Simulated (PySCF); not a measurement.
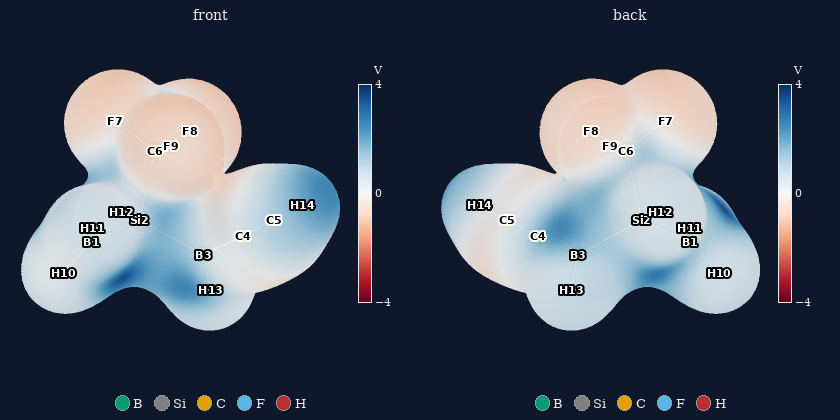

The picture shows: C₃H₅B₂F₃Si. The electrostatic potential painted on the density surface at 0.004 e/bohr³, seen from the front and from behind; the colour scale runs from red (negative) to blue (positive).

Geometry: GFN2-xTB.

Theory: PySCF 2.14.0, B3LYP/def2-SVPD, SCF density, gas phase.

```csv
atom,x (Å),y (Å),z (Å)
B,-0.8216,-1.4823,-1.6762
Si,-0.6597,0.2851,-0.8564
B,1.1893,0.9673,-0.6955
C,1.9812,0.6363,0.5192
C,2.5815,0.3626,1.5328
C,-1.3138,0.1052,0.9992
F,-2.6195,-0.2428,1.0686
F,-1.1967,1.2351,1.7318
F,-0.6433,-0.8505,1.6833
H,-0.9933,-1.5976,-2.8264
H,-0.6771,-2.4608,-1.0533
H,-1.6195,1.3182,-1.3151
H,1.6870,1.5972,-1.5484
H,3.1049,0.1265,2.4143
```

Describe the electrostatic potential map.

Answer. The most negative region (about −0.9 V, or −21 kcal/mol for a unit charge) lies over F7, F8 and F9, the most positive (about +3.3 V, or +76 kcal/mol for a unit charge) over B1.

The TDDFT B3LYP/def2-SVPD run behind this (14 atoms in its input) took 94 s of wall time on one thread of Arm Neoverse N1, with a peak memory of 1 GiB. The host was shared with other jobs, which can slow a run.
